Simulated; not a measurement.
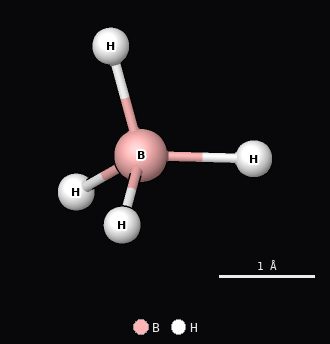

Fig. 1: The input geometry (ball-and-stick view, seen at a tilt).

# Single-point calculation of BH4 (charge −1)

System: BH4, charge −1, multiplicity 3, SMILES [BH4-].
Method: CCSDTQ/3-21G, UHF.

The run did not end well. The geometry is that of the parent species in another charge or spin state. The geometry comes from this level: GFN2-xTB.

Input:
```yaml
crystal:
  periodic: [false, false, false]
  atoms:
    - symbol: B
      position_ang: [0.000100, 0.000170, -0.000110]
    - symbol: H
      position_ang: [0.683660, 0.997010, 0.217690]
    - symbol: H
      position_ang: [0.726340, -0.988490, -0.067070]
    - symbol: H
      position_ang: [-0.600410, 0.139700, -1.063360]
    - symbol: H
      position_ang: [-0.809690, -0.148380, 0.912850]
basis:
  gaussian:
    orbitals: 3-21G.json
total_charge: -1
magnetization:
  spin_polarized: true
  initial_magnetization: 2
correlation:
  method: ccsdtq
  frozen_orbitals: {B: 1, H: 0}
accuracy: high
scf:
  omitted_lower_state_checks: [cluster_reference, increment]
```

Command:
```bash
dft run input.yaml --threads 1 --pin off --max-ram 2610MiB --events-out events.jsonl --progress --plain --runs-dir runs
```

What the program printed:
```
Functional definition: HF
  name "HF"
  exchange = exact_x
  correlation = 0
these checks for a lower state are left out or cut short: cluster_reference, increment
342 factors; integrals over basis functions are off by at most 3.9e-9 eV
mean field evaluation 1: about -717.8343 eV, gradient 9.2e0 eV
mean field evaluation 2: about -717.8372 eV, gradient 9.1e0 eV
mean field evaluation 4: about -718.6568 eV, gradient 1.5e0 eV
mean field evaluation 8: about -719.1586 eV, gradient 9.2e-1 eV
mean field evaluation 16: about -719.5013 eV, gradient 2.1e-2 eV
mean field evaluation 32: about -718.6928 eV, gradient 1.0e0 eV
mean field evaluation 64: about -719.4682 eV, gradient 6.4e-1 eV
mean field evaluation 96: about -718.4790 eV, gradient 4.4e-1 eV
mean field evaluation 128: about -718.5901 eV, gradient 7.9e-1 eV
mean field -719.49416872 eV, -26.4409230099 hartree, gradient 3.5e-8 eV, S^2 2.003053; 10 other end points of the search recorded, 0 dependent functions left out
1 core orbitals not correlated: weight in the atoms' cores, before any rotation towards them, 1.000 or more for the frozen orbitals, at most 0.000 for the correlated occupied ones
reference -719.49416872 eV, -26.4409230099 hartree; 5, 3 occupied and 11, 13 virtual orbitals, 342 factors
second order -1.86860986 eV of doubles, -0.00000000 eV of singles
cycle   1  -2.25178236 eV  change   -3.8e-1 eV  update   5.5e-2
cycle   2  -2.47461430 eV  change   -2.2e-1 eV  update   2.7e-2
cycle   3  -2.50416948 eV  change   -3.0e-2 eV  update   1.5e-2
cycle   4  -2.51808528 eV  change   -1.4e-2 eV  update   1.2e-2
cycle   5  -2.52701248 eV  change   -8.9e-3 eV  update   1.1e-2
cycle   6  -2.53249630 eV  change   -5.5e-3 eV  update   1.0e-2
cycle   7  -2.52129867 eV  change    1.1e-2 eV  update   1.0e-2
cycle   8  -2.46813453 eV  change    5.3e-2 eV  update   1.0e-2
cycle   9  -2.46838421 eV  change   -2.5e-4 eV  update   9.0e-3
cycle  10  -2.36226800 eV  change    1.1e-1 eV  update   8.3e-3
cycle  11  -2.33692161 eV  change    2.5e-2 eV  update   1.1e-2
cycle  12  -2.36531770 eV  change   -2.8e-2 eV  update   1.2e-2
cycle  13  -2.36325778 eV  change    2.1e-3 eV  update   3.1e-3
cycle  14  -2.36592300 eV  change   -2.7e-3 eV  update   2.2e-3
cycle  15  -2.36728864 eV  change   -1.4e-3 eV  update   5.8e-4
cycle  16  -2.36567371 eV  change    1.6e-3 eV  update   5.0e-4
cycle  17  -2.36637839 eV  change   -7.0e-4 eV  update   2.8e-4
cycle  18  -2.36634937 eV  change    2.9e-5 eV  update   2.5e-4
cycle  19  -2.36627273 eV  change    7.7e-5 eV  update   2.4e-4
cycle  20  -2.36623300 eV  change    4.0e-5 eV  update   2.3e-4
cycle  21  -2.36622545 eV  change    7.6e-6 eV  update   2.3e-4
cycle  22  -2.36620644 eV  change    1.9e-5 eV  update   2.2e-4
cycle  23  -2.36622302 eV  change   -1.7e-5 eV  update   2.2e-4
cycle  24  -2.36629800 eV  change   -7.5e-5 eV  update   2.2e-4
cycle  25  -2.36637723 eV  change   -7.9e-5 eV  update   2.2e-4
cycle  26  -2.36637909 eV  change   -1.9e-6 eV  update   2.3e-4
cycle  27  -2.36642636 eV  change   -4.7e-5 eV  update   2.4e-4
cycle  28  -2.36689284 eV  change   -4.7e-4 eV  update   2.3e-4
cycle  29  -2.36668963 eV  change    2.0e-4 eV  update   4.0e-4
cycle  30  -2.36660518 eV  change    8.4e-5 eV  update   3.4e-4
cycle  31  -2.36652812 eV  change    7.7e-5 eV  update   3.3e-4
cycle  32  -2.36665180 eV  change   -1.2e-4 eV  update   3.3e-4
cycle  33  -2.36684350 eV  change   -1.9e-4 eV  update   4.0e-4
cycle  34  -2.36696328 eV  change   -1.2e-4 eV  update   4.2e-4
cycle  35  -2.36693409 eV  change    2.9e-5 eV  update   3.9e-4
cycle  36  -2.36754415 eV  change   -6.1e-4 eV  update   2.3e-4
cycle  37  -2.36738808 eV  change    1.6e-4 eV  update   5.3e-4
cycle  38  -2.36767281 eV  change   -2.8e-4 eV  update   2.6e-4
cycle  39  -2.36748210 eV  change    1.9e-4 eV  update   4.2e-4
cycle  40  -2.36783022 eV  change   -3.5e-4 eV  update   2.7e-4
cycle  41  -2.36757877 eV  change    2.5e-4 eV  update   5.1e-4
cycle  42  -2.36806386 eV  change   -4.9e-4 eV  update   2.5e-4
cycle  43  -2.36781738 eV  change    2.5e-4 eV  update   8.4e-4
cycle  44  -2.36804389 eV  change   -2.3e-4 eV  update   5.3e-4
cycle  45  -2.36742504 eV  change    6.2e-4 eV  update   6.7e-4
cycle  46  -2.36792769 eV  change   -5.0e-4 eV  update   2.9e-4
cycle  47  -2.36814889 eV  change   -2.2e-4 eV  update   1.8e-4
cycle  48  -2.36784189 eV  change    3.1e-4 eV  update   2.3e-4
cycle  49  -2.36806587 eV  change   -2.2e-4 eV  update   2.3e-4
cycle  50  -2.36795276 eV  change    1.1e-4 eV  update   1.1e-4
cycle  51  -2.36803606 eV  change   -8.3e-5 eV  update   7.6e-5
cycle  52  -2.36796955 eV  change    6.7e-5 eV  update   6.5e-5
cycle  53  -2.36796950 eV  change    5.6e-8 eV  update   3.8e-5
cycle  54  -2.36796993 eV  change   -4.4e-7 eV  update   3.7e-5
cycle  55  -2.36796464 eV  change    5.3e-6 eV  update   3.6e-5
cycle  56  -2.36797180 eV  change   -7.2e-6 eV  update   3.5e-5
cycle  57  -2.36797112 eV  change    6.8e-7 eV  update   3.5e-5
cycle  58  -2.36797118 eV  change   -6.1e-8 eV  update   3.5e-5
cycle  59  -2.36797518 eV  change   -4.0e-6 eV  update   3.5e-5
cycle  60  -2.36797604 eV  change   -8.6e-7 eV  update   3.5e-5
cycle  61  -2.36797517 eV  change    8.7e-7 eV  update   3.5e-5
cycle  62  -2.36797542 eV  change   -2.5e-7 eV  update   3.5e-5
cycle  63  -2.36797417 eV  change    1.2e-6 eV  update   3.5e-5
cycle  64  -2.36797567 eV  change   -1.5e-6 eV  update   3.5e-5
cycle  65  -2.36797845 eV  change   -2.8e-6 eV  update   3.5e-5
cycle  66  -2.36797689 eV  change    1.6e-6 eV  update   3.5e-5
cycle  67  -2.36797481 eV  change    2.1e-6 eV  update   3.5e-5
cycle  68  -2.36797526 eV  change   -4.5e-7 eV  update   3.5e-5
cycle  69  -2.36797757 eV  change   -2.3e-6 eV  update   3.5e-5
cycle  70  -2.36798389 eV  change   -6.3e-6 eV  update   3.5e-5
cycle  71  -2.36798804 eV  change   -4.1e-6 eV  update   3.5e-5
cycle  72  -2.36799143 eV  change   -3.4e-6 eV  update   3.5e-5
cycle  73  -2.36799066 eV  change    7.6e-7 eV  update   3.5e-5
cycle  74  -2.36798880 eV  change    1.9e-6 eV  update   3.5e-5
cycle  75  -2.36798557 eV  change    3.2e-6 eV  update   3.5e-5
cycle  76  -2.36798045 eV  change    5.1e-6 eV  update   3.5e-5
cycle  77  -2.36796927 eV  change    1.1e-5 eV  update   3.5e-5
cycle  78  -2.36795326 eV  change    1.6e-5 eV  update   3.7e-5
cycle  79  -2.36793068 eV  change    2.3e-5 eV  update   3.7e-5
cycle  80  -2.36787342 eV  change    5.7e-5 eV  update   3.5e-5
cycle  81  -2.36785848 eV  change    1.5e-5 eV  update   3.5e-5
cycle  82  -2.36785850 eV  change   -1.8e-8 eV  update   3.5e-5
cycle  83  -2.36786145 eV  change   -2.9e-6 eV  update   3.5e-5
cycle  84  -2.36785972 eV  change    1.7e-6 eV  update   3.4e-5
cycle  85  -2.36786089 eV  change   -1.2e-6 eV  update   3.5e-5
cycle  86  -2.36786269 eV  change   -1.8e-6 eV  update   3.6e-5
cycle  87  -2.36786507 eV  change   -2.4e-6 eV  update   3.9e-5
cycle  88  -2.36786835 eV  change   -3.3e-6 eV  update   3.9e-5
cycle  89  -2.36787352 eV  change   -5.2e-6 eV  update   3.6e-5
cycle  90  -2.36787565 eV  change   -2.1e-6 eV  update   3.3e-5
cycle  91  -2.36787351 eV  change    2.1e-6 eV  update   3.3e-5
cycle  92  -2.36786583 eV  change    7.7e-6 eV  update   3.2e-5
cycle  93  -2.36787073 eV  change   -4.9e-6 eV  update   3.3e-5
cycle  94  -2.36787028 eV  change    4.5e-7 eV  update   3.2e-5
cycle  95  -2.36786939 eV  change    8.9e-7 eV  update   3.2e-5
cycle  96  -2.36785919 eV  change    1.0e-5 eV  update   3.2e-5
cycle  97  -2.36785321 eV  change    6.0e-6 eV  update   3.2e-5
cycle  98  -2.36785150 eV  change    1.7e-6 eV  update   3.2e-5
cycle  99  -2.36785124 eV  change    2.6e-7 eV  update   3.1e-5
cycle 100  -2.36784944 eV  change    1.8e-6 eV  update   3.1e-5
cycle 101  -2.36785088 eV  change   -1.4e-6 eV  update   3.2e-5
cycle 102  -2.36784478 eV  change    6.1e-6 eV  update   3.2e-5
cycle 103  -2.36784868 eV  change   -3.9e-6 eV  update   3.2e-5
cycle 104  -2.36785427 eV  change   -5.6e-6 eV  update   3.2e-5
cycle 105  -2.36786349 eV  change   -9.2e-6 eV  update   3.2e-5
cycle 106  -2.36786912 eV  change   -5.6e-6 eV  update   3.2e-5
cycle 107  -2.36787613 eV  change   -7.0e-6 eV  update   3.2e-5
cycle 108  -2.36788838 eV  change   -1.2e-5 eV  update   3.2e-5
cycle 109  -2.36789724 eV  change   -8.9e-6 eV  update   3.0e-5
cycle 110  -2.36791251 eV  change   -1.5e-5 eV  update   3.0e-5
cycle 111  -2.36792211 eV  change   -9.6e-6 eV  update   2.9e-5
cycle 112  -2.36792474 eV  change   -2.6e-6 eV  update   3.0e-5
cycle 113  -2.36792769 eV  change   -3.0e-6 eV  update   3.3e-5
cycle 114  -2.36792073 eV  change    7.0e-6 eV  update   3.2e-5
cycle 115  -2.36791760 eV  change    3.1e-6 eV  update   3.1e-5
cycle 116  -2.36791463 eV  change    3.0e-6 eV  update   3.0e-5
cycle 117  -2.36791548 eV  change   -8.4e-7 eV  update   3.1e-5
cycle 118  -2.36791712 eV  change   -1.6e-6 eV  update   3.1e-5
cycle 119  -2.36792338 eV  change   -6.3e-6 eV  update   3.0e-5
cycle 120  -2.36792107 eV  change    2.3e-6 eV  update   2.9e-5
cycle 121  -2.36791639 eV  change    4.7e-6 eV  update   2.8e-5
cycle 122  -2.36791902 eV  change   -2.6e-6 eV  update   2.6e-5
cycle 123  -2.36791890 eV  change    1.2e-7 eV  update   3.0e-5
cycle 124  -2.36791224 eV  change    6.7e-6 eV  update   3.2e-5
cycle 125  -2.36790342 eV  change    8.8e-6 eV  update   3.1e-5
cycle 126  -2.36789881 eV  change    4.6e-6 eV  update   3.0e-5
cycle 127  -2.36789358 eV  change    5.2e-6 eV  update   2.9e-5
cycle 128  -2.36789265 eV  change    9.3e-7 eV  update   2.9e-5
cycle 129  -2.36789605 eV  change   -3.4e-6 eV  update   3.0e-5
cycle 130  -2.36791848 eV  change   -2.2e-5 eV  update   3.0e-5
cycle 131  -2.36795066 eV  change   -3.2e-5 eV  update   3.1e-5
cycle 132  -2.36798218 eV  change   -3.2e-5 eV  update   2.0e-5
cycle 133  -2.36800342 eV  change   -2.1e-5 eV  update   2.1e-5
cycle 134  -2.36801160 eV  change   -8.2e-6 eV  update   2.0e-5
cycle 135  -2.36801109 eV  change    5.1e-7 eV  update   1.1e-5
cycle 136  -2.36801289 eV  change   -1.8e-6 eV  update   7.4e-6
cycle 137  -2.36802405 eV  change   -1.1e-5 eV  update   6.6e-6
cycle 138  -2.36803297 eV  change   -8.9e-6 eV  update   6.2e-6
cycle 139  -2.36803874 eV  change   -5.8e-6 eV  update   5.7e-6
cycle 140  -2.36804291 eV  change   -4.2e-6 eV  update   5.2e-6
cycle 141  -2.36804653 eV  change   -3.6e-6 eV  update   4.4e-6
cycle 142  -2.36804833 eV  change   -1.8e-6 eV  update   3.3e-6
cycle 143  -2.36804895 eV  change   -6.2e-7 eV  update   3.1e-6
cycle 144  -2.36805076 eV  change   -1.8e-6 eV  update   3.0e-6
cycle 145  -2.36805383 eV  change   -3.1e-6 eV  update   2.9e-6
cycle 146  -2.36806137 eV  change   -7.5e-6 eV  update   2.9e-6
cycle 147  -2.36806406 eV  change   -2.7e-6 eV  update   2.2e-6
cycle 148  -2.36806563 eV  change   -1.6e-6 eV  update   1.7e-6
cycle 149  -2.36806656 eV  change   -9.2e-7 eV  update   1.3e-6
cycle 150  -2.36806715 eV  change   -6.0e-7 eV  update   1.2e-6
cycle 151  -2.36806748 eV  change   -3.3e-7 eV  update   1.1e-6
cycle 152  -2.36806785 eV  change   -3.7e-7 eV  update   1.1e-6
cycle 153  -2.36806825 eV  change   -3.9e-7 eV  update   1.1e-6
cycle 154  -2.36806833 eV  change   -7.9e-8 eV  update   1.0e-6
cycle 155  -2.36806826 eV  change    6.8e-8 eV  update   1.0e-6
cycle 156  -2.36806823 eV  change    2.5e-8 eV  update   1.0e-6
cycle 157  -2.36806824 eV  change   -3.0e-9 eV  update   1.0e-6
cycle 158  -2.36806821 eV  change    2.1e-8 eV  update   1.0e-6
cycle 159  -2.36806813 eV  change    8.6e-8 eV  update   1.0e-6
cycle 160  -2.36806816 eV  change   -3.4e-8 eV  update   1.0e-6
cycle 161  -2.36806807 eV  change    9.5e-8 eV  update   1.0e-6
cycle 162  -2.36806797 eV  change    9.6e-8 eV  update   9.8e-7
cycle 163  -2.36806800 eV  change   -2.8e-8 eV  update   9.6e-7
cycle 164  -2.36806804 eV  change   -4.3e-8 eV  update   9.6e-7
cycle 165  -2.36806802 eV  change    1.9e-8 eV  update   9.6e-7
cycle 166  -2.36806800 eV  change    2.6e-8 eV  update   9.6e-7
cycle 167  -2.36806801 eV  change   -1.2e-8 eV  update   9.5e-7
cycle 168  -2.36806793 eV  change    7.9e-8 eV  update   9.6e-7
cycle 169  -2.36806785 eV  change    8.6e-8 eV  update   9.6e-7
cycle 170  -2.36806786 eV  change   -1.7e-8 eV  update   9.6e-7
cycle 171  -2.36806789 eV  change   -2.4e-8 eV  update   9.6e-7
cycle 172  -2.36806786 eV  change    2.5e-8 eV  update   9.5e-7
cycle 173  -2.36806789 eV  change   -2.8e-8 eV  update   9.5e-7
cycle 174  -2.36806799 eV  change   -1.0e-7 eV  update   9.5e-7
cycle 175  -2.36806833 eV  change   -3.3e-7 eV  update   9.5e-7
cycle 176  -2.36806833 eV  change   -7.1e-9 eV  update   9.4e-7
```

Outcome:

```json
{"quantity": "outcome", "value": "stopped at the time limit"}
{"quantity": "hardware", "value": "1 thread of Intel Xeon @ 2.50GHz (Skylake/Cascade Lake), 16 GiB of memory available, shared host"}
{"quantity": "wall time", "value": "3.7 min"}
{"quantity": "peak memory", "value": "0.16 GiB"}
```

Diagnosis:

The run was cut off by its time limit, so the output is incomplete.
